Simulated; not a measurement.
**NaW: from a guess to a relaxed structure**

Where does this trial cell of NaW go when cell and atoms are let free?

Method: DFT PBE, scalar-relativistic, plane waves, PAW.

## 1. The system as given

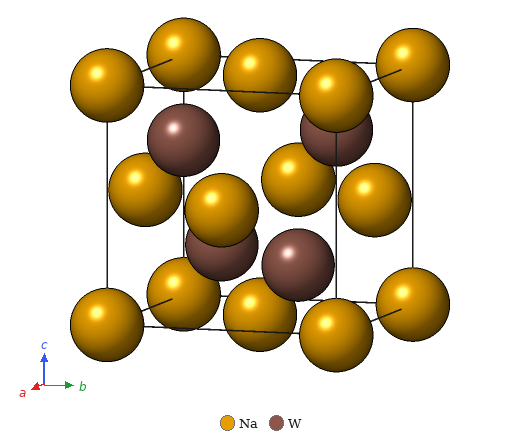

Start, viewed slightly off an axis; sodium amber, tungsten brown. Atoms on the faces are drawn again on the opposite ones. The cell drawn here is the conventional one.

Coordinates:

```
CELL_PARAMETERS angstrom
0.00000 2.75218 2.75218
2.75218 0.00000 2.75218
2.75218 2.75218 0.00000
ATOMIC_POSITIONS crystal
Na 0.00000 0.00000 0.00000
W 0.75000 0.75000 0.75000
```

The cell is invented: random cell by space group and Wyckoff sites (F-43m, No. 216). Lengths come from tabulated atomic sizes and are only a guess.

## 2. Probe: one point on a coarse mesh

input.yaml reads:

```yaml
crystal:
  lattice:
    - [0.0, 2.75218473, 2.75218473]
    - [2.75218473, 0.0, 2.75218473]
    - [2.75218473, 2.75218473, 0.0]
  atoms:
    - { symbol: Na, position: [0.0, 0.0, 0.0] }
    - { symbol: W, position: [0.75, 0.75, 0.75] }
basis:
  ecutwfc: 420
kpoints:
  mp_grid: { grid: [6, 6, 6] }
hamiltonian:
  xc: pbe
scf:
  occupations: { method: gaussian, width: 0.1 }
  lower_state_search: "off"
output:
  forces: true
  stress: true
  eigenvalues: true
```

Run with:

```console
$ dft run input.yaml --threads 1 --pin off --max-ram 2560MiB --backend cpu --events-out ev --progress --plain --runs-dir out
```

Standard output:

```text
[... 31 lines left out ...]
SCF 1 converged in 6 iterations: F = -11861.733030 eV  dr2 = 3.12e-9
SCF converged after 6 iterations
Free energy (F): -11861.733030 eV
Harris-Foulkes:  -11861.733030 eV  (|F-HF|=2.95e-10)
Internal energy: -11861.722218 eV  (E = F + TS)
E sigma→0 (E₀):  -11861.727624 eV
Entropy (-TS):   -0.010812 eV (-5.406 meV/atom)
Fermi energy:    9.680269 eV
--- Per-component energies (eV) ---
  E_band       = -412.634721
  E_kinetic    = 569.788361
  E_local      = -2345.416352  (includes V_loc(G=0)·N_el)
  E_nonlocal   = 123.979741
  E_hartree    = 843.815173
  E_xc         = -301.443429
  E_vxc        = -283.079447  (∫ρ·V_xc dr)
  E_paw        = -8826.917047  (= ΣΔE_a)
  E_vpaw       = -165.539251  (= ΣTr[D̂ρ^β])
  E_aug_tail   = -0.000105  (compensation charges beyond the density's cutoff)
  E_ewald      = -1925.528560
  E_smearing   = -0.010812  (= −TS)
  E_closure    = -0.000000  (closes the sum)
  Σ components = -11861.733030   (vs F -11861.733030, Δ=0.00e0)
--- Forces (eV/Å), atoms counted from 1 ---
  atom   1  Na     0.00000000    -0.00000000     0.00000000
  atom   2  W     -0.00000000     0.00000000     0.00000000
  max |Σ_I F_I| component: 1.20e-16 eV/Å
--- Stress (GPa, compression-positive) ---
       16.025913       0.000000      -0.000000
        0.000000      16.025913       0.000000
       -0.000000       0.000000      16.025913
  P = ⅓ Tr σ = 16.0259 GPa (160.259 kbar)
--- Band table (eV; the first three rows and the last of 16) ---
  k-point 0: bands = ["-64.2273", "-42.5454", "-28.5110", "-28.5110", "-28.5110", "-14.5356", "-14.5356", "-14.5356", "4.3814", "9.3519", "9.3519", "9.3519", "9.8602", "9.8602", "19.1636", "19.1636"]
  k-point 1: bands = ["-64.2270", "-42.5469", "-28.5162", "-28.5132", "-28.5132", "-14.5378", "-14.5323", "-14.5323", "4.8848", "9.2192", "9.4141", "9.4141", "9.8783", "9.8783", "16.7353", "19.3553"]
  k-point 2: bands = ["-64.2264", "-42.5500", "-28.5268", "-28.5175", "-28.5175", "-14.5412", "-14.5259", "-14.5259", "6.1708", "9.0976", "9.2727", "9.2727", "10.2746", "10.2746", "13.3692", "18.9855"]
  k-point 15: bands = ["-64.2256", "-42.5535", "-28.5395", "-28.5317", "-28.5126", "-14.5570", "-14.5158", "-14.5080", "7.8748", "8.4202", "9.5030", "9.8997", "10.7585", "11.2516", "12.6154", "14.3964"]
```

Run time: 0.93 s. Hardware: 1 thread of Arm Neoverse V2, shared host; peak memory 0.27 GiB.

Read-out: pressure 16.0 GPa, largest force 0.00 eV/Å, gap on this mesh none (metal). A cheap, loose relaxation comes first.

## 3. Coarse relaxation

input.yaml, as its differences from that of step 2:

```diff
@@ -21 +21,6 @@
   eigenvalues: true
+relax:
+  adjacent_minimum: "off"
+  f_tol: 0.04
+  max_steps: 70
+  cell: { stress_tol: 0.4 }
```

Run with:

```console
$ dft run input.yaml --threads 1 --pin off --max-ram 2560MiB --backend cpu --events-out ev --progress --plain --runs-dir out
```

Standard output:

```text
Warning: RAYON_NUM_THREADS=1 ignored (pool sized by the plan → 1); use --threads N
Engine: dft, aarch64-unknown-linux-gnu
Pseudopotentials: kind: paw
Pseudopotential: Na, paw, valence charge 9, recommended cutoff 420 eV (normal), Na.paw
Pseudopotential: W, paw, valence charge 14, recommended cutoff 420 eV (normal), W.paw
Functional definition: PBE
  parameter kappa = 0.804
  parameter beta = 0.06672455060314922
  exchange = pbe_x(kappa = kappa, mu = beta*pi^2/3)
  correlation = pbe_c(beta = beta)
Crystal: 2 atoms, lattice volume = 41.693 Å³
Basis set: ecut = 420 eV, 869 PW (Γ), exchange–correlation on 54×54×54 points (8 copies of the dense FFT grid, shifted against one another)
Bands: 16, of which v1, the nominal top of the filled ones, is band 12 counted from 1 (11 counted from 0)
Symmetry: 24 space group operations
Space group: F-43m (ITA 216), of the structure as read, at distance tolerance 3.5e-5 Å
k-points: 16 of 216 (time reversal used)
Non-local potential: Na, projectors of the file, l = 0: 3, l = 1: 2, l = 2: 1
Non-local potential: W, projectors of the file, l = 0: 3, l = 1: 2, l = 2: 2, l = 3: 1
PAW form: soft (Blöchl's): semilocal exchange-correlation on the pseudo side does not see the compensation charge
PAW one-centre angular grid: Na, 110 points (default); XC on 64 Gauss nodes
PAW one-centre angular grid: W, 590 points (default); XC on 64 Gauss nodes
Initial density: superposition of atomic densities (neutral atoms: chi_scale 0, normalization atom), corrected by the library's trained network
Initial wavefunctions: pseudopotential atomic-orbital guess
Functional: x = pbe(κ = 0.804, μ = 0.2195149727645171), c = pbe(β = 0.06672455060314922)
SCF iter   1: F=—  HF=-11861.733348 eV  |F-HF|=—  |Δ(HF+E_count)|=         —  Δρ=7.49e-3  dr2=1.56e-2  ethr=1.77e-3  ⟨swp⟩=5.0  Hψ=1243  notcnv=0
preconditioner: auto → none  [insulator: Δε(μ)=0.146 eV  Ē_g=3.943 eV  σ=0.100 eV  W_gap=0.65  n_scr=14 (ndim 8)  ℏωp=15.2 eV  f_vac=0.000  D(μ)=2.14/eV (n_scr^D=14)  ε∞_Penn≈15.9]
SCF iter   2: F=—  HF=-11861.732862 eV  |F-HF|=—  |Δ(HF+E_count)|=   4.87e-4  Δρ=3.62e-3  dr2=3.60e-3  ethr=6.80e-5  ⟨swp⟩=2.2  Hψ=472  notcnv=0
SCF iter   3: F=—  HF=-11861.732887 eV  |F-HF|=—  |Δ(HF+E_count)|=   2.57e-5  Δρ=1.47e-3  dr2=4.66e-4  ethr=1.57e-5  ⟨swp⟩=1.8  Hψ=289  notcnv=0
SCF iter   4: F=—  HF=-11861.733037 eV  |F-HF|=—  |Δ(HF+E_count)|=   1.50e-4  Δρ=8.67e-5  dr2=1.93e-6  ethr=2.02e-6  ⟨swp⟩=2.1  Hψ=284  notcnv=0
SCF iter   5: F=—  HF=-11861.733030 eV  |F-HF|=—  |Δ(HF+E_count)|=   7.08e-6  Δρ=2.20e-5  dr2=9.17e-8  ethr=8.40e-9  ⟨swp⟩=2.0  Hψ=423  notcnv=0
SCF iter   6: F=-11861.733030 eV  HF=-11861.733030 eV  |F-HF|=3.06e-10  |Δ(HF+E_count)|=   3.78e-8  Δρ=3.25e-6  dr2=3.12e-9  ethr=3.99e-10  ⟨swp⟩=3.6  Hψ=1003  notcnv=0
SCF 1 converged in 6 iterations: F = -11861.733030 eV  dr2 = 3.12e-9
relax step   1: F+E_penalty+E_count = -11861.73302993 eV  Δ(F+E_penalty+E_count) = +0.000e0 eV  max|allowed force component| = 1.318e-16 eV/Å  Δτ_max = 0.0000 Å  P = +16.026 GPa  Ω = 41.693 Å³  (6 SCF iters, dr2 threshold 1.00e-7 eV, accepted)
Crystal: 2 atoms, lattice volume = 48.081 Å³
Basis set: ecut = 420 eV, 941 PW (Γ), exchange–correlation on 54×54×54 points (8 copies of the dense FFT grid, shifted against one another)
Initial density: handed on by an earlier stage of this run
Initial wavefunctions: those handed on with the density
iter 1 solved again at ethr=1.91e-5 eV; its pass at ethr=3.10e-3 eV (dr2=4.39e-3 eV) is discarded
SCF iter   1: F=—  HF=-11862.172329 eV  |F-HF|=—  |Δ(HF+E_count)|=         —  Δρ=3.33e-3  dr2=4.57e-3  ethr=1.91e-5  ⟨swp⟩=2.0  Hψ=1560  notcnv=0
preconditioner: auto → Kerker (q_TF=auto, 2.413 Å⁻¹)  [metal: Δε(μ)=0.092 eV  Ē_g=3.415 eV  σ=0.100 eV  W_gap=0.48  n_scr=14 (ndim 8)  ℏωp=14.2 eV  f_vac=0.000  D(μ)=3.17/eV (n_scr^D=26)]
SCF iter   2: F=—  HF=-11862.172093 eV  |F-HF|=—  |Δ(HF+E_count)|=   2.36e-4  Δρ=2.00e-3  dr2=2.10e-3  ethr=1.91e-5  ⟨swp⟩=1.0  Hψ=256  notcnv=0
SCF iter   3: F=—  HF=-11862.171973 eV  |F-HF|=—  |Δ(HF+E_count)|=   1.20e-4  Δρ=5.94e-4  dr2=3.14e-4  ethr=9.14e-6  ⟨swp⟩=1.0  Hψ=256  notcnv=0
SCF iter   4: F=—  HF=-11862.171886 eV  |F-HF|=—  |Δ(HF+E_count)|=   8.69e-5  Δρ=2.22e-4  dr2=2.71e-5  ethr=1.37e-6  ⟨swp⟩=2.5  Hψ=406  notcnv=0
SCF iter   5: F=—  HF=-11862.171835 eV  |F-HF|=—  |Δ(HF+E_count)|=   5.07e-5  Δρ=7.36e-5  dr2=1.34e-6  ethr=1.18e-7  ⟨swp⟩=2.0  Hψ=416  notcnv=0
SCF iter   6: F=-11862.171835 eV  HF=-11862.171835 eV  |F-HF|=1.29e-7  |Δ(HF+E_count)|=   1.63e-8  Δρ=2.01e-5  dr2=1.24e-7  ethr=8.70e-10  ⟨swp⟩=6.6  Hψ=1247  notcnv=0
SCF 2 converged in 6 iterations: F = -11862.171835 eV  dr2 = 1.24e-7
relax step   2: F+E_penalty+E_count = -11862.17183509 eV  Δ(F+E_penalty+E_count) = -4.388e-1 eV  max|allowed force component| = 9.657e-17 eV/Å  Δτ_max = 0.0000 Å  P = +7.073 GPa  Ω = 48.081 Å³  energy of the carried Pulay correction = -8.303e-4 eV  (6 SCF iters, dr2 threshold 2.00e-7 eV, accepted)
Crystal: 2 atoms, lattice volume = 54.675 Å³
Basis set: ecut = 420 eV, 1067 PW (Γ), exchange–correlation on 54×54×54 points (8 copies of the dense FFT grid, shifted against one another)
iter 1 solved again at ethr=3.17e-5 eV; its pass at ethr=3.10e-3 eV (dr2=7.28e-3 eV) is discarded
SCF iter   1: F=—  HF=-11862.358959 eV  |F-HF|=—  |Δ(HF+E_count)|=         —  Δρ=3.20e-3  dr2=7.68e-3  ethr=3.17e-5  ⟨swp⟩=1.2  Hψ=1508  notcnv=0
preconditioner: auto → Kerker (q_TF=auto, 2.362 Å⁻¹)  [metal: Δε(μ)=0.024 eV  Ē_g=3.011 eV  σ=0.100 eV  W_gap=0.13  n_scr=14 (ndim 8)  ℏωp=13.3 eV  f_vac=0.000  D(μ)=4.85/eV (n_scr^D=58)]
SCF iter   2: F=—  HF=-11862.357789 eV  |F-HF|=—  |Δ(HF+E_count)|=   1.17e-3  Δρ=1.62e-3  dr2=1.61e-3  ethr=3.17e-5  ⟨swp⟩=2.0  Hψ=313  notcnv=0
SCF iter   3: F=—  HF=-11862.357935 eV  |F-HF|=—  |Δ(HF+E_count)|=   1.46e-4  Δρ=6.77e-4  dr2=3.89e-4  ethr=7.02e-6  ⟨swp⟩=1.0  Hψ=256  notcnv=0
SCF iter   4: F=—  HF=-11862.357970 eV  |F-HF|=—  |Δ(HF+E_count)|=   3.48e-5  Δρ=1.86e-4  dr2=3.44e-5  ethr=1.69e-6  ⟨swp⟩=1.2  Hψ=273  notcnv=0
SCF iter   5: F=—  HF=-11862.357916 eV  |F-HF|=—  |Δ(HF+E_count)|=   5.40e-5  Δρ=5.08e-5  dr2=1.79e-6  ethr=1.50e-7  ⟨swp⟩=2.0  Hψ=314  notcnv=0
SCF iter   6: F=-11862.357916 eV  HF=-11862.357916 eV  |F-HF|=1.02e-7  |Δ(HF+E_count)|=   2.54e-7  Δρ=1.85e-5  dr2=1.51e-7  ethr=8.70e-10  ⟨swp⟩=2.9  Hψ=966  notcnv=0
SCF 3 converged in 6 iterations: F = -11862.357916 eV  dr2 = 1.51e-7
relax step   3: F+E_penalty+E_count = -11862.35791618 eV  Δ(F+E_penalty+E_count) = -1.861e-1 eV  max|allowed force component| = 1.080e-16 eV/Å  Δτ_max = 0.0000 Å  P = +2.535 GPa  Ω = 54.675 Å³  energy of the carried Pulay correction = -1.573e-3 eV  (6 SCF iters, dr2 threshold 2.00e-7 eV, accepted)
[... 12 lines left out ...]
relax step   4: F+E_penalty+E_count = -11862.40096644 eV  Δ(F+E_penalty+E_count) = -4.305e-2 eV  max|allowed force component| = 6.245e-17 eV/Å  Δτ_max = 0.0000 Å  P = +0.625 GPa  Ω = 59.199 Å³  energy of the carried Pulay correction = -2.027e-3 eV  (7 SCF iters, dr2 threshold 2.00e-7 eV, accepted)
[... 11 lines left out ...]
relax step   5: F+E_penalty+E_count = -11862.40400556 eV  Δ(F+E_penalty+E_count) = -3.039e-3 eV  max|allowed force component| = 3.672e-17 eV/Å  Δτ_max = 0.0000 Å  P = -0.076 GPa  Ω = 61.104 Å³  energy of the carried Pulay correction = -2.207e-3 eV  (6 SCF iters, dr2 threshold 2.00e-7 eV, accepted)
[... 13 lines left out ...]
relax step   6: F+E_penalty+E_count = -11862.42220038 eV  Δ(F+E_penalty+E_count) = -1.819e-2 eV  max|allowed force component| = 2.804e-17 eV/Å  Δτ_max = 0.0000 Å  P = +0.554 GPa  Ω = 61.104 Å³  stress off target by 5.54e-1 GPa  SCF on the basis re-selected at this cell (its energy is not comparable with the rows above)  (8 SCF iters)
[... 11 lines left out ...]
relax step   7: F+E_penalty+E_count = -11862.42571768 eV  Δ(F+E_penalty+E_count) = -3.517e-3 eV  max|allowed force component| = 3.209e-17 eV/Å  Δτ_max = 0.0000 Å  P = +0.203 GPa  Ω = 62.667 Å³  energy of the carried Pulay correction = -1.302e-4 eV  (6 SCF iters, dr2 threshold 2.00e-7 eV, accepted)
iter 1 solved again at ethr=5.62e-8 eV; its pass at ethr=3.10e-3 eV (dr2=1.29e-5 eV) is discarded
SCF iter   1: F=—  HF=-11862.424687 eV  |F-HF|=—  |Δ(HF+E_count)|=         —  Δρ=3.17e-4  dr2=2.38e-6  ethr=5.62e-8  ⟨swp⟩=3.3  Hψ=1873  notcnv=0
preconditioner: auto → Kerker (q_TF=auto, 2.309 Å⁻¹)  [metal: Δε(μ)=0.023 eV  Ē_g=2.664 eV  σ=0.100 eV  W_gap=0.13  n_scr=14 (ndim 8)  ℏωp=12.4 eV  f_vac=0.000  D(μ)=5.76/eV (n_scr^D=64)]
SCF iter   2: F=—  HF=-11862.425561 eV  |F-HF|=—  |Δ(HF+E_count)|=   8.75e-4  Δρ=1.60e-4  dr2=5.19e-7  ethr=1.03e-8  ⟨swp⟩=2.0  Hψ=315  notcnv=0
SCF iter   3: F=—  HF=-11862.425797 eV  |F-HF|=—  |Δ(HF+E_count)|=   2.35e-4  Δρ=6.35e-5  dr2=1.07e-7  ethr=2.26e-9  ⟨swp⟩=2.2  Hψ=308  notcnv=0
SCF iter   4: F=—  HF=-11862.425840 eV  |F-HF|=—  |Δ(HF+E_count)|=   4.33e-5  Δρ=2.12e-6  dr2=3.17e-9  ethr=4.67e-10  ⟨swp⟩=2.2  Hψ=347  notcnv=0
SCF iter   5: F=-11862.425840 eV  HF=-11862.425840 eV  |F-HF|=2.91e-11  |Δ(HF+E_count)|=   8.95e-9  Δρ=7.40e-7  dr2=5.20e-10  ethr=5.57e-12  ⟨swp⟩=4.1  Hψ=821  notcnv=0
SCF 8 converged in 5 iterations: F = -11862.425840 eV  dr2 = 5.20e-10
relax step   8: F+E_penalty+E_count = -11862.42584000 eV  Δ(F+E_penalty+E_count) = -1.223e-4 eV  max|allowed force component| = 2.660e-17 eV/Å  Δτ_max = 0.0000 Å  P = +0.200 GPa  Ω = 62.667 Å³  stress off target by 2.00e-1 GPa  SCF on the basis re-selected at this cell (its energy is not comparable with the rows above)  (5 SCF iters)
basis re-selected at this cell: Δ(F+E_penalty+E_count) = -1.223e-4 eV, ΔP = -0.003 GPa vs the last step (what re-selecting the basis moved, of the pressure what is left beyond the Pulay correction that the steps carried, after the strain that the cell walked since its last selection, with what the two solves' SCF thresholds leave and, on support functions, any second-order correction that the steps lacked; it is no measure of the basis error at this ecutwfc). This SCF's stress stands 2.00e-1 GPa from its target on what of the cell is left free (relax.cell.stress_tol is 4.00e-1 GPa) and its largest allowed force component is 2.66e-17 eV/Å (relax.f_tol is 4.00e-2 eV/Å): within both
SCF converged after 5 iterations
Free energy (F): -11862.425840 eV
Harris-Foulkes:  -11862.425840 eV  (|F-HF|=2.91e-11)
Internal energy: -11862.397028 eV  (E = F + TS)
E sigma→0 (E₀):  -11862.411434 eV
Entropy (-TS):   -0.028812 eV (-14.406 meV/atom)
Fermi energy:    5.142197 eV
--- Per-component energies (eV) ---
  E_band       = -508.504941
  E_kinetic    = 562.089166
  E_local      = -2734.362661  (includes V_loc(G=0)·N_el)
  E_nonlocal   = 123.182935
  E_hartree    = 992.011692
  E_xc         = -297.810616
  E_vxc        = -278.163793  (∫ρ·V_xc dr)
  E_paw        = -8826.548274  (= ΣΔE_a)
  E_vpaw       = -165.273592  (= ΣTr[D̂ρ^β])
  E_aug_tail   = -0.000089  (compensation charges beyond the density's cutoff)
  E_ewald      = -1680.959181
  E_smearing   = -0.028812  (= −TS)
  E_closure    = -0.000000  (closes the sum)
  Σ components = -11862.425840   (vs F -11862.425840, Δ=0.00e0)
--- Forces (eV/Å), atoms counted from 1 ---
  atom   1  Na     0.00000000    -0.00000000    -0.00000000
  atom   2  W      0.00000000    -0.00000000    -0.00000000
  max |Σ_I F_I| component: 7.63e-17 eV/Å
--- Stress (GPa, compression-positive) ---
        0.200406      -0.000000      -0.000000
       -0.000000       0.200406      -0.000000
       -0.000000      -0.000000       0.200406
  P = ⅓ Tr σ = 0.2004 GPa (2.004 kbar)
--- Band table (eV; the first three rows and the last of 16) ---
  k-point 0: bands = ["-68.8878", "-46.2862", "-33.1157", "-33.1157", "-33.1157", "-18.2385", "-18.2385", "-18.2385", "1.0007", "4.9087", "4.9087", "4.9087", "5.3342", "5.3342", "12.4405", "12.4405"]
  k-point 1: bands = ["-68.8878", "-46.2863", "-33.1167", "-33.1160", "-33.1160", "-18.2396", "-18.2382", "-18.2382", "1.3492", "4.8371", "4.9729", "4.9729", "5.3266", "5.3266", "10.3102", "12.3149"]
  k-point 2: bands = ["-68.8877", "-46.2864", "-33.1185", "-33.1166", "-33.1166", "-18.2419", "-18.2376", "-18.2376", "2.2713", "4.7870", "4.9505", "4.9505", "5.5045", "5.5045", "7.5501", "11.8320"]
  k-point 15: bands = ["-68.8877", "-46.2866", "-33.1195", "-33.1183", "-33.1172", "-18.2444", "-18.2377", "-18.2362", "4.0288", "4.4824", "4.9665", "4.9954", "5.6858", "5.7181", "7.1139", "8.5195"]
--- Relaxed structure (6 steps of the walk, 6 accepted, 2 SCFs on fresh bases) ---
  F+E_penalty+E_count = -11862.42584000 eV   max|allowed force component| = 2.660e-17 eV/Å   (the final SCF, on the basis selected at the relaxed cell)
  cell:  # Å, volume = 62.6673 Å³
    - [1.2535193494005325e-32, 3.1526109382441034, 3.152610938244103]
    - [3.1526109382441034, -3.362656886588604e-33, 3.152610938244103]
    - [3.1526109382441034, 3.1526109382441034, 2.0410387595509305e-34]
  atoms:
    - { symbol: Na, position: [-1.18962977658055e-33, 1.5161948132889363e-33, -6.997822215179704e-35] }
    - { symbol: W, position: [0.75, 0.75, 0.7500000000000002] }
```

Run time: 9.8 s. Hardware: 1 thread of Arm Neoverse V2, shared host; peak memory 0.31 GiB.

Step by step:

| step | energy from step 1 (eV/cell) | largest force component (eV/Å) | pressure (GPa) | volume (Å³) |
| --- | --- | --- | --- | --- |
| 1 | 0.0000 | 0.0000 | 16.03 | 41.69 |
| 2 | -0.4388 | 0.0000 | 7.07 | 48.08 |
| 3 | -0.6249 | 0.0000 | 2.53 | 54.67 |
| 4 | -0.6679 | 0.0000 | 0.62 | 59.20 |
| 5 | -0.6710 | 0.0000 | -0.08 | 61.10 |
| 6 | -0.6892 | 0.0000 | 0.55 | 61.10 |
| 7 | -0.6927 | 0.0000 | 0.20 | 62.67 |
| 8 | -0.6928 | 0.0000 | 0.20 | 62.67 |

Step 1 is the start. Steps 6, 8 each repeat the geometry before them on a plane-wave basis chosen anew, so the energy can jump there without any move.

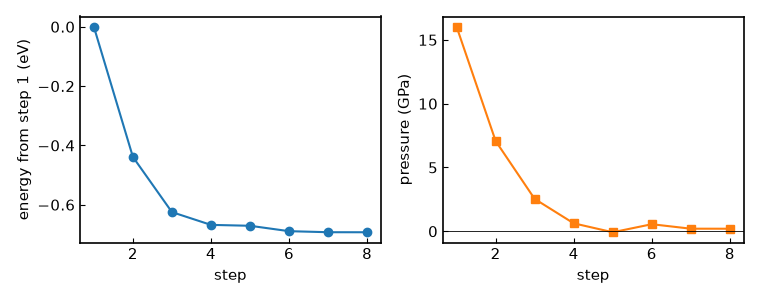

Energy and pressure along the relaxation.

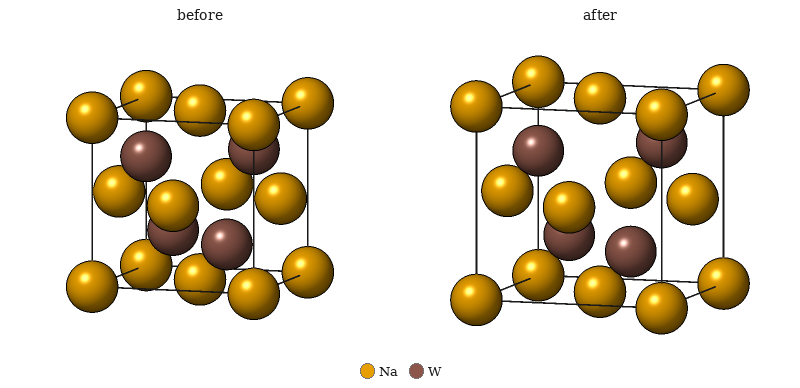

The structure before (left) and after (right) the relaxation, drawn at the same scale.

Lengths and angles in the start's conventional setting:

|  | before | after | change |
| --- | --- | --- | --- |
| a (Å) | 5.504 | 6.305 | +14.5 % |
| b (Å) | 5.504 | 6.305 | +14.5 % |
| c (Å) | 5.504 | 6.305 | +14.5 % |
| volume (Å³/atom) | 20.85 | 31.33 | +50.3 % |
| shortest distance (Å) | 2.383 | 2.730 | +14.5 % |
| space group (0.01 Å) | F-43m | F-43m | same |

Forces and stress were held to the start's 24 operations: a distortion of lower symmetry was not tested.

[end of part 1 of 2]
